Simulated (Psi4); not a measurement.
# Single-point calculation, with input and output: AlNH3Cl (part 1 of 2)

- system: AlNH3Cl, SMILES [NH2][AlH][Cl]
- method: HF/CBS, RHF (Psi4 1.11)

The geometry comes from this level: PBE0-D4/def2-TZVP.

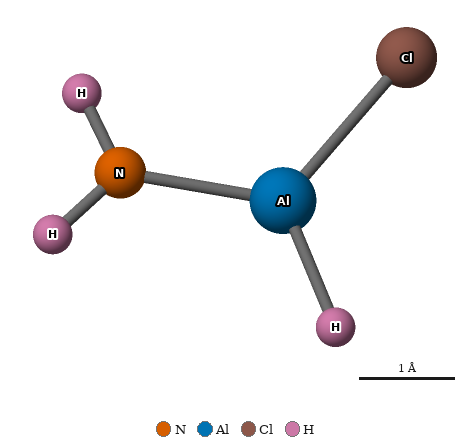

Figure 1. The structure (ball-and-stick view, seen at a tilt). Sticks mark near contacts. Bond lengths as drawn: Al–Cl 2.10 Å, Al–H 1.57 Å, Al–N 1.76 Å and H–N 1.01 Å.

## The input (input.dat)
```
memory 1.6 GB

molecule mol {
  N     -0.631100     0.250900    -0.718800
  Al     0.477600    -0.073800     0.603600
  Cl     1.413500    -1.951500     0.645600
  H     -1.134300     1.115000    -0.838800
  H     -0.852600    -0.395100    -1.458900
  H      0.769000     0.990400     1.721000
  units angstrom
  symmetry c1
}

set globals {
  freeze_core true
  screening   schwarz
}

e_tot, wfn = energy("scf/cc-pv[dtq]z", return_wfn=True)
```

Machine: 1 thread of Intel Xeon (Granite Rapids), 128 GiB of memory available, shared host.

Run as:
```bash
psi4 -i input.dat -o output.dat -n 1
```

## Output
```
Psi4 1.11 release

  //>>>>>>>>>>>>>>>>>>>>>>>>>>>>>>>>>>>//
  //          CBS Computations         //
  //<<<<<<<<<<<<<<<<<<<<<<<<<<<<<<<<<<<//

    -----------------------------------------------------------------------
                               Psi4 1.11 release

    h
    h
    h

    -----------------------------------------------------------------------

    Memory:     1.5 GiB
    Threads:    1
                ecpint, einsums, f̶o̶r̶t̶e̶, gauxc, gcp, g̶d̶m̶a̶, geometric, g̶p̶u̶_̶d̶f̶c̶c̶,
                i̶n̶t̶e̶g̶r̶a̶t̶o̶r̶x̶x̶, i̶p̶i̶, libefp, m̶d̶i̶, m̶p̶2̶d̶, m̶r̶c̶c̶, ooo,
                o̶p̶e̶n̶f̶e̶r̶m̶i̶o̶n̶p̶s̶i̶4̶, pcmsolver, p̶s̶i̶4̶f̶o̶c̶k̶c̶i̶, p̶s̶i̶x̶a̶s̶,
                p̶y̶e̶i̶n̶s̶u̶m̶s̶, r̶e̶s̶p̶, s̶i̶m̶i̶n̶t̶, s̶n̶s̶m̶p̶2̶,
                v̶2̶r̶d̶m̶_̶c̶a̶s̶s̶c̶f̶

   => Loading Basis Set <=

    Name: CC-PVQZ
    Role: ORBITAL
    Keyword: BASIS

         ---------------------------------------------------------
                                   SCF
                              RHF Reference
                        1 Threads,   1525 MiB Core
         ---------------------------------------------------------

  ==> Geometry <==

    Molecular point group: c1
    Full point group: C1

    Geometry (in Bohr), charge = 0, multiplicity = 1:

       Center              X                  Y                   Z               Mass
    ------------   -----------------  -----------------  -----------------  -----------------
         N           -2.442823652894     2.029326093989    -2.033459267900    14.003074004430
         AL          -0.347684297599     1.415732021053     0.465514560406    26.981538530000
         CL           1.420910383217    -2.132606724719     0.544883057675    34.968852682000
         H           -3.393733839225     3.662238438997    -2.260226402955     1.007825032230
         H           -2.861397989683     0.808563016943    -3.432045573351     1.007825032230
         H            0.202981895359     3.426778563765     2.577094532992     1.007825032230

  Running in c1 symmetry.

  Rotational constants: A =      0.76486  B =      0.12204  C =      0.10525 [cm^-1]
  Rotational constants: A =  22929.89467  B =   3658.81422  C =   3155.33278 [MHz]
  Nuclear repulsion =  128.961912815538909

  Charge       = 0
  Multiplicity = 1
  Electrons    = 40
  Nalpha       = 20
  Nbeta        = 20

  ==> Algorithm <==

  SCF Algorithm Type is DF.
  DIIS enabled.
  MOM disabled.
  Fractional occupation disabled.
  Guess Type is SAD.
  Energy threshold   = 1.00e-06
  Density threshold  = 1.00e-06
  Integral threshold = 1.00e-12

  ==> Primary Basis <==

  Basis Set: CC-PVQZ
    Blend: CC-PVQZ
    Number of shells: 79
    Number of basis functions: 263
    Number of Cartesian functions: 323
    Spherical Harmonics?: true
    Max angular momentum: 4

   => Loading Basis Set <=

    Name: (CC-PVQZ AUX)
    Role: JKFIT
    Keyword: DF_BASIS_SCF

  ==> Integral Setup <==

  DFHelper Memory: AOs need 0.293 GiB; user supplied 1.118 GiB.
  SCF_SUBTYPE=INCORE selected. In-core MEM_DF algorithm will be used.
  Using in-core AOs.

  ==> MemDFJK: Density-Fitted J/K Matrices <==

    J tasked:                   Yes
    K tasked:                   Yes
    wK tasked:                   No
    Memory [MiB]:              1144
    Algorithm:                 Core
    Schwarz Cutoff:           1E-12
    Mask sparsity (%):       4.6119
    Fitting Condition:        1E-10

   => Auxiliary Basis Set <=

  Basis Set: (CC-PVQZ AUX)
    Blend: CC-PVQZ-JKFIT
    Number of shells: 147
    Number of basis functions: 555
    Number of Cartesian functions: 722
    Spherical Harmonics?: true
    Max angular momentum: 5

  Minimum eigenvalue in the overlap matrix is 6.7534061006E-05.
  Reciprocal condition number of the overlap matrix is 8.9171652611E-06.
    Using symmetric orthogonalization.

  ==> Pre-Iterations <==

  SCF Guess: Superposition of Atomic Densities via on-the-fly atomic UHF (no occupation information).

   -------------------------
    Irrep   Nso     Nmo
   -------------------------
     A        263     263
   -------------------------
    Total     263     263
   -------------------------

  ==> Iterations <==

                           Total Energy        Delta E     RMS |[F,P]|

   @DF-RHF iter SAD:  -756.91101281564784   -7.56911e+02   0.00000e+00
   @DF-RHF iter   1:  -757.66601802524349   -7.55005e-01   2.08374e-03 DIIS/ADIIS
   @DF-RHF iter   2:  -757.75106785472667   -8.50498e-02   1.25494e-03 DIIS/ADIIS
   @DF-RHF iter   3:  -757.79405184911479   -4.29840e-02   1.15375e-04 DIIS/ADIIS
   @DF-RHF iter   4:  -757.79480623582822   -7.54387e-04   3.80420e-05 DIIS
   @DF-RHF iter   5:  -757.79487723423085   -7.09984e-05   7.84816e-06 DIIS
   @DF-RHF iter   6:  -757.79488203543917   -4.80121e-06   1.96356e-06 DIIS
   @DF-RHF iter   7:  -757.79488241902436   -3.83585e-07   6.17118e-07 DIIS
  Energy and wave function converged.

  ==> Post-Iterations <==

    Orbital Energies [Eh]
    ---------------------

    Doubly Occupied:

       1A   -104.811695     2A    -58.486196     3A    -15.534858
       4A    -10.539227     5A     -8.005896     6A     -8.005157
       7A     -8.005072     8A     -4.902018     9A     -3.218401
      10A     -3.216235    11A     -3.215128    12A     -1.120522
      13A     -1.069829    14A     -0.652315    15A     -0.613820
      16A     -0.524897    17A     -0.477943    18A     -0.466392
      19A     -0.446601    20A     -0.413068

    Virtual:

      21A      0.066950    22A      0.084935    23A      0.096648
      24A      0.106644    25A      0.162779    26A      0.174017
      27A      0.181054    28A      0.204154    29A      0.224365
      30A      0.225452    31A      0.253544    32A      0.261124
      33A      0.261851    34A      0.294252    35A      0.335345
      36A      0.366173    37A      0.388391    38A      0.401055
      39A      0.459780    40A      0.482349    41A      0.490499
      42A      0.519803    43A      0.520133    44A      0.533140
      45A      0.550110    46A      0.557647    47A      0.577011
      48A      0.596926    49A      0.614141    50A      0.614949
      51A      0.635130    52A      0.651734    53A      0.668625
      54A      0.673027    55A      0.696690    56A      0.714901
      57A      0.722426    58A      0.766735    59A      0.774327
      60A      0.795316    61A      0.798338    62A      0.867088
      63A      0.872736    64A      0.876351    65A      0.930724
      66A      0.988844    67A      0.995195    68A      1.012345
      69A      1.050006    70A      1.056210    71A      1.095276
      72A      1.194639    73A      1.205724    74A      1.225167
      75A      1.245624    76A      1.258542    77A      1.317035
      78A      1.328886    79A      1.349302    80A      1.375785
      81A      1.470393    82A      1.507123    83A      1.507935
      84A      1.538268    85A      1.564765    86A      1.592566
      87A      1.592977    88A      1.610283    89A      1.613065
      90A      1.631880    91A      1.654946    92A      1.682966
      93A      1.685059    94A      1.712383    95A      1.747753
      96A      1.755697    97A      1.781881    98A      1.801494
      99A      1.810670   100A      1.814925   101A      1.828903
     102A      1.847541   103A      1.849178   104A      1.870859
     105A      1.926716   106A      1.973793   107A      1.974215
     108A      2.011095   109A      2.063837   110A      2.067066
     111A      2.080345   112A      2.115868   113A      2.151395
     114A      2.260065   115A      2.273320   116A      2.291038
     117A      2.336262   118A      2.345282   119A      2.364617
     120A      2.425827   121A      2.473401   122A      2.497705
     123A      2.537762   124A      2.545808   125A      2.616586
     126A      2.634701   127A      2.654725   128A      2.669827
     129A      2.686682   130A      2.728507   131A      2.753892
     132A      2.800160   133A      2.825197   134A      2.912544
     135A      2.920920   136A      2.974446   137A      2.988570
     138A      3.033409   139A      3.075976   140A      3.101721
     141A      3.156560   142A      3.180671   143A      3.188295
     144A      3.267487   145A      3.299934   146A      3.334121
     147A      3.395338   148A      3.429013   149A      3.543942
     150A      3.564041   151A      3.734520   152A      3.738120
     153A      3.852618   154A      3.952986   155A      3.955543
     156A      3.968674   157A      3.993691   158A      4.014820
     159A      4.098915   160A      4.112792   161A      4.128403
     162A      4.160848   163A      4.175885   164A      4.186806
     165A      4.212399   166A      4.214280   167A      4.285245
     168A      4.331721   169A      4.352268   170A      4.361982
     171A      4.381374   172A      4.388229   173A      4.455628
     174A      4.489895   175A      4.547629   176A      4.618690
     177A      4.650839   178A      4.757910   179A      4.818785
     180A      4.925116   181A      4.996310   182A      5.074727
     183A      6.070436   184A      6.100225   185A      6.152072
     186A      6.160282   187A      6.176994   188A      6.209717
     189A      6.228877   190A      6.330333   191A      6.335107
     192A      6.429943   193A      6.448827   194A      6.476429
     195A      6.553193   196A      6.613600   197A      6.740275
     198A      6.816864   199A      6.892653   200A      6.955756
     201A      7.119718   202A      7.244198   203A      7.296536
     204A      7.452781   205A      7.514334   206A      7.612162
     207A      7.646790   208A      7.715399   209A      7.840608
     210A      7.877169   211A      7.913705   212A      7.994814
     213A      8.052686   214A      8.067967   215A      8.177838
     216A      8.201518   217A      8.229627   218A      8.300662
     219A      8.325130   220A      8.340361   221A      8.384676
     222A      8.403984   223A      8.407933   224A      8.422281
     225A      8.464487   226A      8.577168   227A      8.583311
     228A      8.600414   229A      8.654792   230A      8.656746
     231A      8.890448   232A      8.908752   233A      8.928873
     234A      9.019019   235A      9.027328   236A      9.074160
     237A      9.109140   238A      9.187016   239A      9.233687
     240A      9.382569   241A      9.400141   242A      9.503351
     243A      9.672052   244A      9.809247   245A      9.855255
     246A      9.887109   247A     10.073993   248A     10.148129
     249A     10.246074   250A     10.618560   251A     10.763664
     252A     11.937941   253A     12.034064   254A     12.174278
     255A     12.207509   256A     12.211395   257A     12.755003
     258A     13.411629   259A     13.510745   260A     13.890033
     261A     14.839290   262A     23.670209   263A     33.990853

    Final Occupation by Irrep:
              A
    DOCC [    20 ]
    NA   [    20 ]
    NB   [    20 ]

  @DF-RHF Final Energy:  -757.79488241902436

   => Energetics <=

    Nuclear Repulsion Energy =            128.9619128155389092
    One-Electron Energy =               -1306.0630583551151176
    Two-Electron Energy =                 419.3062631205518187
    Total Energy =                       -757.7948824190243613

Computation Completed

Properties will be evaluated at   0.000000,   0.000000,   0.000000 [a0]

Properties computed using the SCF density matrix

 Multipole Moments:

 ------------------------------------------------------------------------------------
     Multipole            Electronic (a.u.)      Nuclear  (a.u.)        Total (a.u.)
 ------------------------------------------------------------------------------------

 L = 1.  Multiply by 2.5417464519 to convert [e a0] to [Debye]
 Dipole X            :          2.9850918           -3.5163349           -0.5312431
 Dipole Y            :         -3.6676693            4.2530646            0.5853953
 Dipole Z            :          1.6893456           -2.0346911           -0.3453454
 Magnitude           :                                                    0.8626531

 ------------------------------------------------------------------------------------

	total time  =          4 seconds =       0.07 minutes

    Psi4 run time: 0:00:03.71
```

The Psi4 run behind this (6 atoms in its input) took 8.7 s (wall time) on one thread of Intel Xeon 6975P-C (Granite Rapids). The machine was shared, so the time is rough.
